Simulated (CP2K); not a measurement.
# CH2AlN (SMILES N#[C][AlH2]): B3LYP/6-31G(d) (spherical functions)

What is the energy change on altering one bond length of CH2AlN at B3LYP/6-31G* (spherical functions)? 

The results are computed with CP2K 2026.2.

5 further runs of the same task are left out: 4 that didn't finish, 1 set aside as unsound or not needed. Runs told in other sessions of the task aren't counted.

## 1. The system as given

The species is CH2AlN (5 atoms), meant as a singlet with charge 0. SMILES: `N#[C][AlH2]`. The coordinates come from a PBE0-D4/def2-TZVP relaxation.

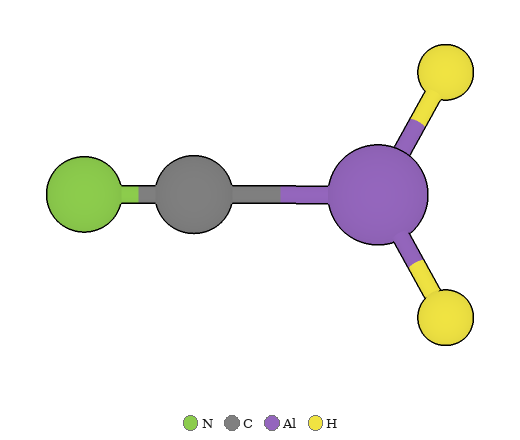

The structure, seen from a chosen angle (nitrogen green, carbon grey, aluminium purple, hydrogen yellow).

## 2. The energy at B3LYP/6-31G(d) (spherical functions)

Contents of job.inp:

```
&GLOBAL
   PROJECT_NAME job
   RUN_TYPE ENERGY
   PRINT_LEVEL MEDIUM
&END

&FORCE_EVAL
   METHOD Quickstep
   &DFT
      BASIS_SET_FILE_NAME ./6_31gs.basis
      POTENTIAL_FILE_NAME POTENTIAL
      # Quickstep
      &QS
         METHOD GAPW
         EPS_DEFAULT 1.0E-10
      &END
      # plane-wave cutoff in Ry
      &MGRID
         CUTOFF 280
         REL_CUTOFF 50
         NGRIDS 4
      &END
      # cluster boundary conditions
      &POISSON
         PERIODIC NONE
         POISSON_SOLVER MULTIPOLE
      &END
      # self-consistent field
      &SCF
         SCF_GUESS ATOMIC
         EPS_SCF 1.0E-06
         MAX_SCF 30
         &OT
            MINIMIZER DIIS
            PRECONDITIONER FULL_ALL
         &END
         &OUTER_SCF
            EPS_SCF 1.0E-06
            MAX_SCF 10
         &END
      &END
      &XC
         &XC_FUNCTIONAL
            &HYB_GGA_XC_B3LYP
            &END
         &END
         &HF
            FRACTION 0.2
            &SCREENING
               EPS_SCHWARZ 1.0E-10
            &END
            &MEMORY
               MAX_MEMORY 1050
            &END
         &END
      &END
      &PRINT
         &MOMENTS
            PERIODIC F
            REFERENCE COM
            MAX_MOMENT 1
         &END
         &MO_CUBES
            NLUMO 1
            NHOMO -1
            WRITE_CUBE F
         &END
         &LOWDIN ON
         &END
         &HIRSHFELD OFF
         &END
      &END
   &END
   &SUBSYS
      &CELL
         ABC 10 10.2 9.5
         PERIODIC NONE
      &END
      &COORD
         N      6.506000     3.475400     6.007200
         C      5.837900     4.123400     5.324800
         Al     4.716500     5.211400     4.178400
         H      3.494000     4.498500     3.492800
         H      5.114000     6.724600     4.020400
      &END
      &KIND N
         BASIS_SET 6-31Gs
         POTENTIAL ALL
         LEBEDEV_GRID 194
         RADIAL_GRID 100
      &END
      &KIND C
         BASIS_SET 6-31Gs
         POTENTIAL ALL
         LEBEDEV_GRID 194
         RADIAL_GRID 100
      &END
      &KIND Al
         BASIS_SET 6-31Gs
         POTENTIAL ALL
         LEBEDEV_GRID 194
         RADIAL_GRID 100
      &END
      &KIND H
         BASIS_SET 6-31Gs
         POTENTIAL ALL
         LEBEDEV_GRID 194
         RADIAL_GRID 100
      &END
   &END
&END
```

On the command line:

```
$ OMP_NUM_THREADS=1 cp2k.psmp -i job.inp > job.out 2>&1
```

Output:

```text
CP2K| version string:                                       CP2K version 2026.2
[...]
 GLOBAL| Method name                                                        CP2K
[...]
 GLOBAL| Run type                                                         ENERGY
[...]
 DFT| Spin restricted Kohn-Sham (RKS) calculation                            RKS
 DFT| Multiplicity                                                             1
[...]
 DFT| Charge                                                                   0
[...]
 FUNCTIONAL| HYB_GGA_XC_B3LYP:
[...]
 QS| Method:                                                                GAPW
[...]
 QS| Density cutoff [a.u.]:                                                140.0
[...]
 QS| Relative density cutoff [a.u.]:                                        25.0
[...]
                             - Atoms:                                          5
[...]
                             - Spherical basis functions:                     50
[...]
 Number of electrons:                                                         28
[...]
     1 OT DIIS     0.15E+00    2.8     0.69102704      -305.3910488854 -3.05E+02
[...]
     7 OT DIIS     0.15E+00    1.1     0.00000027      -336.4677163443 -1.96E-10
  *** SCF run converged in     7 steps ***
[...]
  Overlap energy of the core charge distribution:               0.00002861508645
  Self energy of the core charge distribution:               -185.67553752394215
  Core Hamiltonian energy:                                   -146.92696439592197
  Hartree energy:                                              57.94044093586840
  Exchange-correlation energy:                                 -7.98728756341958
  Hartree-Fock Exchange energy:                                -6.11726922294861
[...]
                     Mulliken Population Analysis
 #  Atom  Element  Kind  Atomic population                           Net charge
       1     N        1          7.233968                             -0.233968
       2     C        2          5.982234                              0.017766
       3     Al       3         12.630803                              0.369197
       4     H        4          1.076903                             -0.076903
       5     H        4          1.076091                             -0.076091
 # Total charge                             28.000000                  0.000000
[...]
  Dipole moment [Debye]
    X= -0.1862799E+01 Y=  0.1806670E+01 Z= -0.1913961E+01  Total=      3.2244881
[...]
 HOMO - LUMO gap [eV] :    6.237241
 ENERGY| Total FORCE_EVAL ( QS ) energy [hartree]           -336.467716344338953
[...]
```

Run time: 46 s. Hardware: 1 thread of Intel Xeon 6975P-C (Granite Rapids), shared host; peak memory 0.61 GiB.

## 3. The distorted shape

Contents of run.inp:

```
&GLOBAL
  PROJECT_NAME run
  RUN_TYPE ENERGY
  PRINT_LEVEL MEDIUM
&END GLOBAL

&FORCE_EVAL
  METHOD QUICKSTEP
  &DFT
    BASIS_SET_FILE_NAME ./6_31gs.basis
    POTENTIAL_FILE_NAME POTENTIAL
    CHARGE 0
    MULTIPLICITY 1
    &QS
      METHOD GAPW
      EPS_DEFAULT 1.0E-10
    &END QS
    &MGRID
      CUTOFF 280
      REL_CUTOFF 50
      NGRIDS 4
    &END MGRID
    &POISSON
      PERIODIC NONE
      POISSON_SOLVER MULTIPOLE
    &END POISSON
    &SCF
      SCF_GUESS ATOMIC
      EPS_SCF 1.0E-07
      MAX_SCF 40
      &OT ON
        MINIMIZER DIIS
        PRECONDITIONER FULL_ALL
      &END OT
      &OUTER_SCF
        EPS_SCF 1.0E-07
        MAX_SCF 10
      &END OUTER_SCF
    &END SCF
    &XC
      &XC_FUNCTIONAL
        &HYB_GGA_XC_B3LYP
        &END HYB_GGA_XC_B3LYP
      &END XC_FUNCTIONAL
      &HF
        FRACTION 0.2
        &SCREENING
          EPS_SCHWARZ 1.0E-10
          SCREEN_ON_INITIAL_P F
        &END SCREENING
        &INTERACTION_POTENTIAL
          POTENTIAL_TYPE COULOMB
        &END INTERACTION_POTENTIAL
        &MEMORY
          MAX_MEMORY 1050
        &END MEMORY
      &END HF
    &END XC
    &PRINT
      &MOMENTS
        PERIODIC F
        REFERENCE COM
        MAX_MOMENT 1
      &END MOMENTS
      &MO_CUBES
        NLUMO 3
        NHOMO -1
        WRITE_CUBE F
      &END MO_CUBES
      &LOWDIN ON
      &END LOWDIN
      &HIRSHFELD OFF
      &END HIRSHFELD
    &END PRINT
  &END DFT
  &SUBSYS
    &CELL
      ABC [angstrom] 11.4 11.6 10.9
      PERIODIC NONE
    &END CELL
    &COORD
      N      2.727972    -2.651593     2.769872
      C      2.059872    -2.003593     2.087472
      Al    -0.407200     0.390000    -0.434600
      H     -1.629700    -0.322900    -1.120200
      H     -0.009700     1.903200    -0.592600
    &END COORD
    &TOPOLOGY
      &CENTER_COORDINATES
      &END CENTER_COORDINATES
    &END TOPOLOGY
    &KIND N
      BASIS_SET 6-31Gs
      POTENTIAL ALL
      LEBEDEV_GRID 194
      RADIAL_GRID 100
    &END KIND
    &KIND C
      BASIS_SET 6-31Gs
      POTENTIAL ALL
      LEBEDEV_GRID 194
      RADIAL_GRID 100
    &END KIND
    &KIND Al
      BASIS_SET 6-31Gs
      POTENTIAL ALL
      LEBEDEV_GRID 194
      RADIAL_GRID 100
    &END KIND
    &KIND H
      BASIS_SET 6-31Gs
      POTENTIAL ALL
      LEBEDEV_GRID 194
      RADIAL_GRID 100
    &END KIND
  &END SUBSYS
&END FORCE_EVAL
```

On the command line:

```
$ OMP_NUM_THREADS=1 cp2k.psmp run.inp > run.out
```

Output:

```text
CP2K| version string:                                       CP2K version 2026.2
[...]
 GLOBAL| Method name                                                        CP2K
[...]
 GLOBAL| Run type                                                         ENERGY
[...]
 DFT| Spin restricted Kohn-Sham (RKS) calculation                            RKS
 DFT| Multiplicity                                                             1
[...]
 DFT| Charge                                                                   0
[...]
 FUNCTIONAL| HYB_GGA_XC_B3LYP:
[...]
 QS| Method:                                                                GAPW
[...]
 QS| Density cutoff [a.u.]:                                                140.0
[...]
 QS| Relative density cutoff [a.u.]:                                        25.0
[...]
                             - Atoms:                                          5
[...]
                             - Spherical basis functions:                     50
[...]
 Number of electrons:                                                         28
[...]
     1 OT DIIS     0.15E+00    3.1     0.81759682      -296.6887956017 -2.97E+02
[...]
    11 OT DIIS     0.15E+00    1.5     0.00000005      -336.2899115904  6.17E-11
  *** SCF run converged in    11 steps ***
[...]
  Overlap energy of the core charge distribution:               0.00002861240222
  Self energy of the core charge distribution:               -185.67553752394215
  Core Hamiltonian energy:                                   -147.13728880602409
  Hartree energy:                                              58.27636745771921
  Exchange-correlation energy:                                 -7.89284785315139
  Hartree-Fock Exchange energy:                                -6.07809679948530
[...]
                     Mulliken Population Analysis
 #  Atom  Element  Kind  Atomic population                           Net charge
       1     N        1          7.321444                             -0.321444
       2     C        2          6.131610                             -0.131610
       3     Al       3         12.498555                              0.501445
       4     H        4          1.024490                             -0.024490
       5     H        4          1.023902                             -0.023902
 # Total charge                             28.000000                  0.000000
[...]
  Dipole moment [Debye]
    X= -0.6204595E+01 Y=  0.6018349E+01 Z= -0.6364869E+01  Total=     10.7344809
[...]
 HOMO - LUMO gap [eV] :    1.576187
 ENERGY| Total FORCE_EVAL ( QS ) energy [hartree]           -336.289911590351437
[...]
```

Wall time 82 s (1 thread of Intel Xeon 6975P-C (Granite Rapids), shared host); peak memory 0.84 GiB.

## 4. What came out

Level: B3LYP/6-31G* (spherical functions).

```
                                                          quantity          value
                                         first shape: total energy  -336.46772 Eh
                                        first shape: dipole moment         3.22 D
                                          first shape: HOMO energy       -8.88 eV
                                          first shape: LUMO energy       -2.64 eV
                                        first shape: HOMO–LUMO gap        6.24 eV
                                     distorted shape: total energy  -336.28991 Eh
                                    distorted shape: dipole moment        10.73 D
                                      distorted shape: HOMO energy       -6.51 eV
                                      distorted shape: LUMO energy       -4.93 eV
                                    distorted shape: HOMO–LUMO gap        1.58 eV
energy change with the C2–Al3 bond stretched from 1.938 to 4.263 Å       4.838 eV
```

What this shows: With the C2–Al3 bond stretched from 1.938 to 4.263 Å the energy rises by 4.84 eV (467 kJ/mol). The first shape isn't relaxed at this level, so the change isn't measured from a minimum. A restricted reference can't describe the breaking bond well at this length.
